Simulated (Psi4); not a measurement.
## Single-point calculation, with input and output: C₃H₄AlF (charge −1)

The run: single-point calculation of C₃H₄AlF, charge −1, multiplicity 2. Method and program: M06-2X/aug-pcseg-1, UKS (Psi4 1.11).

The geometry is that of the parent species in another charge or spin state. The geometry comes from this level: PBE0-D4/def2-TZVP.

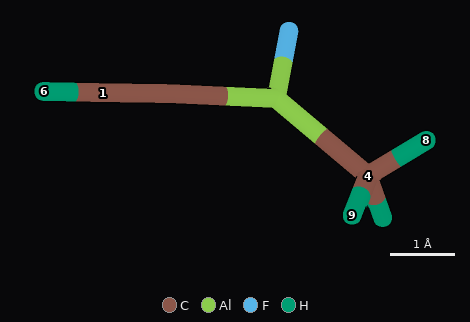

*The structure (stick view, seen at a tilt; atoms are numbered from 1 in the order of the input). Sticks mark near contacts.*

Bond lengths as drawn: Al–C 1.90 to 1.93 Å, Al–F 1.65 Å, C–C 1.21 Å and C–H 1.07 to 1.09 Å.

### The input (job.dat)
```
memory 1600 mb

molecule system {
  -1 2
  C      0.214800     2.769900     0.344200
  C      0.305500     1.631300    -0.055000
  Al     0.406600    -0.178300    -0.626600
  C     -0.438400    -1.662200     0.274100
  F      1.286200    -0.460300    -1.993400
  H      0.139200     3.776200     0.690400
  H     -1.159600    -2.156900    -0.383600
  H      0.298900    -2.419800     0.555700
  H     -0.964600    -1.346100     1.177300
  symmetry c1
}

set basis aug-pcseg-1
set reference uks
set puream true
set scf_type df
set dft_radial_points 99
set dft_spherical_points 590
set maxiter 100

energy('m06-2x')
```

Command:
```bash
psi4 -i job.dat -o job.out -n 1
```

### What the program printed
```
Psi4 1.11 release

   => Loading Basis Set <=

    Name: AUG-PCSEG-1
    Role: ORBITAL
    Keyword: BASIS

         ---------------------------------------------------------
                                   SCF
                              UKS Reference
                        1 Threads,   1525 MiB Core
         ---------------------------------------------------------

  ==> Geometry <==

    Molecular point group: c1
    Full point group: C1

    Geometry (in Angstrom), charge = -1, multiplicity = 2:

       Center              X                  Y                   Z               Mass
    ------------   -----------------  -----------------  -----------------  -----------------
         C           -0.188518742907     2.570521068515     0.878580000024    12.000000000000
         C           -0.097818742907     1.431921068515     0.479380000024    12.000000000000
         AL           0.003281257093    -0.377678931485    -0.092219999976    26.981538530000
         C           -0.841718742907    -1.861578931485     0.808480000024    12.000000000000
         F            0.882881257093    -0.659678931485    -1.459019999976    18.998403162730
         H           -0.264118742907     3.576821068515     1.224780000024     1.007825032230
         H           -1.562918742907    -2.356278931485     0.150780000024     1.007825032230
         H           -0.104418742907    -2.619178931485     1.090080000024     1.007825032230
         H           -1.367918742907    -1.545478931485     1.711680000024     1.007825032230

  Running in c1 symmetry.

  Rotational constants: A =      0.19873  B =      0.08573  C =      0.06056 [cm^-1]
  Rotational constants: A =   5957.84962  B =   2570.12108  C =   1815.56336 [MHz]
  Nuclear repulsion =  179.125009427369434

  Charge       = -1
  Multiplicity = 2
  Electrons    = 45
  Nalpha       = 23
  Nbeta        = 22

  ==> Algorithm <==

  SCF Algorithm Type is DF.
  DIIS enabled.
  MOM disabled.
  Fractional occupation disabled.
  Guess Type is SAD.
  Energy threshold   = 1.00e-06
  Density threshold  = 1.00e-06
  Integral threshold = 1.00e-12

  ==> Primary Basis <==

  Basis Set: AUG-PCSEG-1
    Blend: AUG-PCSEG-1
    Number of shells: 67
    Number of basis functions: 155
    Number of Cartesian functions: 165
    Spherical Harmonics?: true
    Max angular momentum: 2

  ==> DFT Potential <==

   => LibXC <=

    Version 7.1.2

   => Composite Functional: M06-2X <=

    Deriv               =              1
    GGA                 =           TRUE
    Meta                =           TRUE

    Exchange Hybrid     =           TRUE
    MP2 Hybrid          =          FALSE

   => Exchange Functionals <=

    1.0000   XC_HYB_MGGA_X_M06_2X

   => Exact (HF) Exchange <=

    0.5400               HF

   => Correlation Functionals <=

    1.0000   XC_MGGA_C_M06_2X

   => LibXC Density Thresholds  <==

    XC_MGGA_C_M06_2X:  1.00E-12
    XC_HYB_MGGA_X_M06_2X:  1.00E-15

   => Molecular Quadrature <=

    Radial Scheme          =       TREUTLER
    Pruning Scheme         =           NONE
    Nuclear Scheme         =       TREUTLER

    Blocking Scheme        =         OCTREE
    BS radius alpha        =              1
    Pruning alpha          =              1
    Radial Points          =             99
    Spherical Points       =            590
    Total Points           =         504763
    Total Blocks           =           3581
    Max Points             =            256
    Max Functions          =            149
    Weights Tolerance      =       1.00E-15

   => Loading Basis Set <=

    Name: (AUG-PCSEG-1 AUX)
    Role: JKFIT
    Keyword: DF_BASIS_SCF

  ==> Integral Setup <==

  DFHelper Memory: AOs need 0.095 GiB; user supplied 0.095 GiB.
  SCF_SUBTYPE=INCORE selected. In-core MEM_DF algorithm will be used.
  Using in-core AOs.

  ==> MemDFJK: Density-Fitted J/K Matrices <==

    J tasked:                   Yes
    K tasked:                   Yes
    wK tasked:                   No
    Memory [MiB]:                96
    Algorithm:                 Core
    Schwarz Cutoff:           1E-12
    Mask sparsity (%):       2.2976
    Fitting Condition:        1E-10

   => Auxiliary Basis Set <=

  Basis Set: (AUG-PCSEG-1 AUX)
    Blend: DEF2-UNIVERSAL-JKFIT
    Number of shells: 162
    Number of basis functions: 502
    Number of Cartesian functions: 595
    Spherical Harmonics?: true
    Max angular momentum: 4

  Cached 20.0% of DFT collocation blocks in 0.899 [GiB].

  Minimum eigenvalue in the overlap matrix is 1.1791816186E-05.
  Reciprocal condition number of the overlap matrix is 1.1082199820E-06.
    Using symmetric orthogonalization.

  ==> Pre-Iterations <==

  SCF Guess: Superposition of Atomic Densities via on-the-fly atomic UHF (no occupation information).

   -------------------------
    Irrep   Nso     Nmo
   -------------------------
     A        155     155
   -------------------------
    Total     155     155
   -------------------------

  ==> Iterations <==

                           Total Energy        Delta E     RMS |[F,P]|

   @DF-UKS iter SAD:  -457.51021739252997   -4.57510e+02   0.00000e+00
   @DF-UKS iter   1:  -458.23643024246809   -7.26213e-01   6.77183e-03 ADIIS/DIIS
   @DF-UKS iter   2:  -455.27126083813346    2.96517e+00   1.07265e-02 ADIIS/DIIS
   @DF-UKS iter   3:  -458.65585458101799   -3.38459e+00   3.32181e-03 ADIIS/DIIS
   @DF-UKS iter   4:  -458.84920586880509   -1.93351e-01   8.75038e-04 ADIIS/DIIS
   @DF-UKS iter   5:  -458.87019634845785   -2.09905e-02   3.44824e-04 ADIIS/DIIS
   @DF-UKS iter   6:  -458.87365000550494   -3.45366e-03   2.62138e-04 ADIIS/DIIS
   @DF-UKS iter   7:  -458.87557268462365   -1.92268e-03   1.28179e-04 ADIIS/DIIS
   @DF-UKS iter   8:  -458.87666133880890   -1.08865e-03   7.34101e-05 DIIS
   @DF-UKS iter   9:  -458.87713726614800   -4.75927e-04   4.58137e-05 DIIS
   @DF-UKS iter  10:  -458.87730104527304   -1.63779e-04   3.04267e-05 DIIS
   @DF-UKS iter  11:  -458.87746687068881   -1.65825e-04   1.96844e-05 DIIS
   @DF-UKS iter  12:  -458.87749652508182   -2.96544e-05   1.01757e-05 DIIS
   @DF-UKS iter  13:  -458.87750172414974   -5.19907e-06   2.72847e-06 DIIS
   @DF-UKS iter  14:  -458.87750230172253   -5.77573e-07   1.06166e-06 DIIS
   @DF-UKS iter  15:  -458.87750247148409   -1.69762e-07   5.64743e-07 DIIS
  Energy and wave function converged.

  ==> Post-Iterations <==

   Electrons on quadrature grid:
      Nalpha   =   22.9986687517 ; deviation = -1.331e-03
      Nbeta    =   21.9999988719 ; deviation = -1.128e-06
      Ntotal   =   44.9986676237 ; deviation = -1.332e-03

   @Spin Contamination Metric:   4.834858240E-03
   @S^2 Expected:                7.500000000E-01
   @S^2 Observed:                7.548348582E-01
   @S   Expected:                5.000000000E-01
   @S   Observed:                5.000000000E-01

    Orbital Energies [Eh]
    ---------------------

    Alpha Occupied:

       1A    -56.664775     2A    -25.032099     3A    -10.379179
       4A    -10.371215     5A    -10.367072     6A     -4.205952
       7A     -2.717167     8A     -2.713799     9A     -2.711427
      10A     -1.124331    11A     -0.680210    12A     -0.628355
      13A     -0.464071    14A     -0.393267    15A     -0.342978
      16A     -0.340532    17A     -0.319784    18A     -0.316918
      19A     -0.305423    20A     -0.213454    21A     -0.197579
      22A     -0.190619    23A      0.036173

    Alpha Virtual:

      24A      0.088196    25A      0.091075    26A      0.098044
      27A      0.102587    28A      0.107335    29A      0.123996
      30A      0.132374    31A      0.141110    32A      0.154284
      33A      0.167470    34A      0.172972    35A      0.178324
      36A      0.187340    37A      0.190687    38A      0.207865
      39A      0.209077    40A      0.211829    41A      0.220312
      42A      0.226380    43A      0.242274    44A      0.247212
      45A      0.253268    46A      0.260603    47A      0.263820
      48A      0.277484    49A      0.287787    50A      0.296501
      51A      0.302839    52A      0.323562    53A      0.328157
      54A      0.330374    55A      0.348557    56A      0.353893
      57A      0.362092    58A      0.365186    59A      0.365389
      60A      0.375233    61A      0.379817    62A      0.390837
      63A      0.395188    64A      0.396497    65A      0.420520
      66A      0.424689    67A      0.436024    68A      0.438183
      69A      0.445349    70A      0.449143    71A      0.453336
      72A      0.459932    73A      0.480727    74A      0.483535
      75A      0.488925    76A      0.495011    77A      0.497133
      78A      0.515730    79A      0.533777    80A      0.542924
      81A      0.548806    82A      0.571861    83A      0.587880
      84A      0.591194    85A      0.607304    86A      0.624681
      87A      0.642377    88A      0.675480    89A      0.681541
      90A      0.701772    91A      0.720185    92A      0.768978
      93A      0.809304    94A      0.839432    95A      0.841697
      96A      0.882913    97A      0.885624    98A      0.925817
      99A      0.976662   100A      0.984490   101A      0.993787
     102A      1.020983   103A      1.030646   104A      1.052304
     105A      1.075257   106A      1.105651   107A      1.115139
     108A      1.155509   109A      1.175423   110A      1.194158
     111A      1.198894   112A      1.235778   113A      1.242379
     114A      1.309990   115A      1.333773   116A      1.354210
     117A      1.448020   118A      1.545549   119A      1.613223
     120A      1.699990   121A      1.776198   122A      1.818670
     123A      1.837871   124A      1.865039   125A      1.880869
     126A      1.883695   127A      1.912038   128A      2.100309
     129A      2.111508   130A      2.203081   131A      2.206333
     132A      2.208307   133A      2.220494   134A      2.223037
     135A      2.241579   136A      2.287909   137A      2.385515
     138A      2.404541   139A      2.566421   140A      2.668660
     141A      2.707117   142A      2.884925   143A      2.905746
     144A      2.992826   145A      3.004280   146A      3.064810
     147A      3.068656   148A      3.069888   149A      3.095423
     150A      3.155637   151A      3.187879   152A      3.349794
     153A      3.457870   154A      3.462961   155A      4.035914

    Beta Occupied:

       1A    -56.663040     2A    -25.031012     3A    -10.378041
       4A    -10.371515     5A    -10.367795     6A     -4.205278
       7A     -2.713397     8A     -2.712904     9A     -2.710934
      10A     -1.122144    11A     -0.677377    12A     -0.627563
      13A     -0.460486    14A     -0.390329    15A     -0.341270
      16A     -0.332898    17A     -0.318278    18A     -0.313959
      19A     -0.301981    20A     -0.212720    21A     -0.188553
      22A     -0.188084

    Beta Virtual:

      23A      0.077169    24A      0.080099    25A      0.098427
      26A      0.119141    27A      0.131765    28A      0.144317
      29A      0.150859    30A      0.153305    31A      0.165485
      32A      0.166037    33A      0.172491    34A      0.172850
      35A      0.187652    36A      0.191521    37A      0.202644
      38A      0.208325    39A      0.215659    40A      0.217663
      41A      0.223771    42A      0.229617    43A      0.232744
      44A      0.241130    45A      0.244910    46A      0.246002
      47A      0.260373    48A      0.268954    49A      0.274931
      50A      0.285147    51A      0.292446    52A      0.303487
      53A      0.312409    54A      0.322072    55A      0.330952
      56A      0.339471    57A      0.340386    58A      0.352459
      59A      0.360839    60A      0.364626    61A      0.366162
      62A      0.375268    63A      0.377164    64A      0.388858
      65A      0.396549    66A      0.400953    67A      0.420845
      68A      0.422385    69A      0.423612    70A      0.429613
      71A      0.442782    72A      0.447625    73A      0.458849
      74A      0.467979    75A      0.474739    76A      0.482015
      77A      0.488472    78A      0.504247    79A      0.519273
      80A      0.534250    81A      0.541074    82A      0.559869
      83A      0.569554    84A      0.575594    85A      0.588033
      86A      0.615108    87A      0.623062    88A      0.653134
      89A      0.678475    90A      0.693386    91A      0.707684
      92A      0.768879    93A      0.810018    94A      0.834385
      95A      0.839364    96A      0.878923    97A      0.887232
      98A      0.920383    99A      0.975998   100A      0.984008
     101A      1.002698   102A      1.015150   103A      1.028241
     104A      1.052828   105A      1.071559   106A      1.109742
     107A      1.114718   108A      1.149038   109A      1.185844
     110A      1.198747   111A      1.200690   112A      1.228748
     113A      1.238027   114A      1.306851   115A      1.334066
     116A      1.352493   117A      1.451594   118A      1.541259
     119A      1.614286   120A      1.698703   121A      1.783166
     122A      1.821385   123A      1.836947   124A      1.864943
     125A      1.884041   126A      1.886554   127A      1.910647
     128A      2.099043   129A      2.110314   130A      2.203560
     131A      2.208922   132A      2.210015   133A      2.224372
     134A      2.225249   135A      2.241354   136A      2.289707
     137A      2.386017   138A      2.404359   139A      2.570658
     140A      2.667623   141A      2.705860   142A      2.883686
     143A      2.904271   144A      3.006083   145A      3.009599
     146A      3.067235   147A      3.070581   148A      3.073113
     149A      3.096544   150A      3.155936   151A      3.187295
     152A      3.354574   153A      3.456153   154A      3.462048
     155A      4.041164

    Final Occupation by Irrep:
              A
    DOCC [    22 ]
    SOCC [     1 ]
    NA   [    23 ]
    NB   [    22 ]

  @DF-UKS Final Energy:  -458.87750247148409

   => Energetics <=

    Nuclear Repulsion Energy =            179.1250094273694344
    One-Electron Energy =                -996.3132796982754371
    Two-Electron Energy =                 380.8101764014234618
    DFT Exchange-Correlation Energy =     -22.4994086020014770
    Empirical Dispersion Energy =           0.0000000000000000
    VV10 Nonlocal Energy =                  0.0000000000000000
    Total Energy =                       -458.8775024714840924

  UHF NO Occupations:
  HONO-2 :   21  A 1.9990948
  HONO-1 :   22  A 1.9990675
  HONO-0 :   23  A 1.0000000
  LUNO+0 :   24  A 0.0009325
  LUNO+1 :   25  A 0.0009052
  LUNO+2 :   26  A 0.0001908
  LUNO+3 :   27  A 0.0001421

Computation Completed

Properties will be evaluated at   0.000000,   0.000000,   0.000000 [a0]

Properties computed using the SCF density matrix

 Multipole Moments:

 ------------------------------------------------------------------------------------
     Multipole            Electronic (a.u.)      Nuclear  (a.u.)        Total (a.u.)
 ------------------------------------------------------------------------------------

 L = 1.  Multiply by 2.5417464519 to convert [e a0] to [Debye]
 Dipole X            :          3.6283443           -3.9289762           -0.3006320
 Dipole Y            :          1.8090080           -1.7874409            0.0215671
 Dipole Z            :         -4.9718138            5.3780094            0.4061956
 Magnitude           :                                                    0.5058058

 ------------------------------------------------------------------------------------

	total time  =        155 seconds =       2.58 minutes

    Psi4 run time: 0:02:35.02
```

### Key numbers

```json
{"quantity": "outcome", "value": "converged"}
{"quantity": "total energy", "value": "−458.877502 hartree"}
{"quantity": "basis functions", "value": "155"}
{"quantity": "⟨S²⟩", "value": "0.755"}
{"quantity": "hardware", "value": "1 thread of Intel Xeon (Granite Rapids), 12 GiB of memory available, shared host"}
{"quantity": "wall time", "value": "2.6 min"}
{"quantity": "peak memory", "value": "1.3 GiB"}
```

### Remarks

Further notes kept with the run: unbound anion.
